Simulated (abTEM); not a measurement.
# CsCdCl₃ seen along [001] in a scanning transmission electron microscope

CsCdCl₃, cubic, space group Pm3̄m (No. 221), a = 5.314 Å. Multislice simulation (abTEM) with 200 keV electrons focused to a probe of 21 mrad half-angle, through 21 Å of crystal along [001], averaged over 2 snapshots of vibrating atoms. The potential is that of free atoms plus the change by bonding from a density by PBE in GPAW (a 450 eV cutoff and 4 × 4 × 4 k-points).

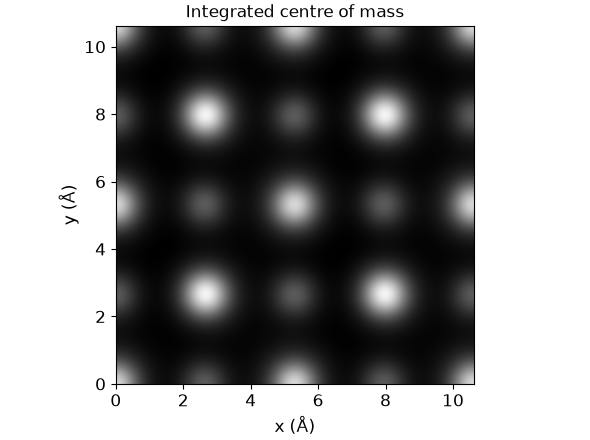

The integrated centre-of-mass signal is built from the deflection of the beam and is bright on the atoms; here the Cd/Cl column is the brightest and Cl the faintest of the columns. In the length of one repeat the Cd/Cl column holds two atoms and the Cs column one.

The structure is taken as given: this run doesn't tell whether it is the form that the compound takes at room conditions.

Cost of the run (abTEM, STEM image, CsCdCl3): 22 s of wall time on 1 thread of AMD EPYC 7B13 (Zen 3), shared host.
